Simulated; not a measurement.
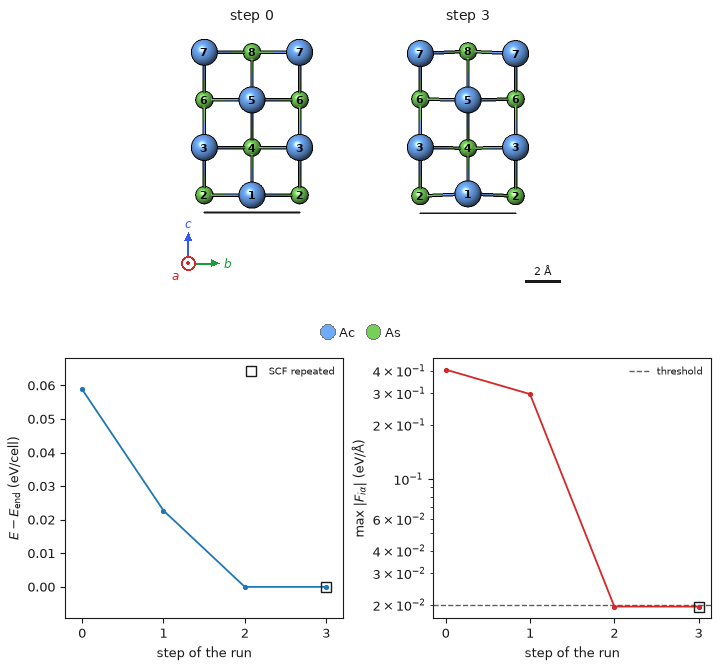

First and last geometry of a relaxation of a slab of composition AcAs (cut from the Pm-3m phase), with the history of the run. A ball-and-stick model of the 2 × 1 repeat of the cell, outlined in the plane, without the vacuum, seen along the a axis.

The slab is the (1 1 0) face of AcAs.

All numbers below come from an electronic-structure code, DFT PBE, scalar-relativistic, plane waves, PAW.

The input:
```yaml
crystal:
  lattice:
    - [3.8732302449, 0.0, 0.0]
    - [0.0, 5.4775747425, 0.0]
    - [0.0, 0.0, 23.2163621138]
  atoms:
    - { symbol: Ac, position: [0.0, 0.5, 0.3230480281] }
    - { symbol: As, position: [0.5, 0.0, 0.3230480281] }
    - { symbol: Ac, position: [0.0, 0.0, 0.4410160094] }
    - { symbol: As, position: [0.5, 0.5, 0.4410160094] }
    - { symbol: Ac, position: [0.0, 0.5, 0.5589839906] }
    - { symbol: As, position: [0.5, 0.0, 0.5589839906] }
    - { symbol: Ac, position: [0.0, 0.0, 0.6769519719] }
    - { symbol: As, position: [0.5, 0.5, 0.6769519719] }
basis:
  ecutwfc: 600
  ecutrho_ratio: 5
kpoints:
  mp_grid: { grid: [9, 7, 1] }
hamiltonian:
  xc: pbe
scf:
  occupations: { method: gaussian, width: 0.1 }
output:
  forces: true
  eigenvalues: true
  write_density: true
  write_potential: true
  elf: true
  volumetric_format: npy
relax:
  adjacent_minimum: "off"
  f_tol: 0.02
  max_steps: 60
efield:
  axis: 3
  dipole_correction: true
  ramp_width: 0.04
```

Run as
```bash
dft run input.yaml --threads 2 --pin off --max-ram 5632MiB --backend cpu --events-out ev --progress --plain --runs-dir out
```

Question: What do the curves and the structures tell?

Answer: It converged. The largest moves relative to the structure's centre, 0.075 Å, are those of Ac1 and Ac7. Ac7 goes along the normal (−c). By element the largest moves are Ac 0.075 Å, As 0.053 Å. The lattice vectors keep their values. Near-neighbour distances that change, for instance: Ac1–As4 3.354 → 3.259 Å, Ac5–As8 3.354 → 3.402 Å, Ac3–As6 3.354 → 3.385 Å. Bond angles that change, for instance: As2–Ac1–As2 180.0° → 175.6°, Ac1–As2–Ac1 180.0° → 175.6°, As2–Ac1–As4 109.5° → 111.9°. The energy falls by 58.8 meV per cell of the calculation in 2 accepted moves (3 points after the start). Largest force component: 0.41 eV/Å at the start, 0.02 eV/Å at the end. 1 step only repeated the SCF at the same geometry.

The PBE relaxation behind this (8 atoms in its input) took 5.4 min of wall time on 2 threads of Intel Xeon 6975P-C (Granite Rapids), with a peak memory of 2.4 GiB. The host was shared with other jobs. The program was a development build.
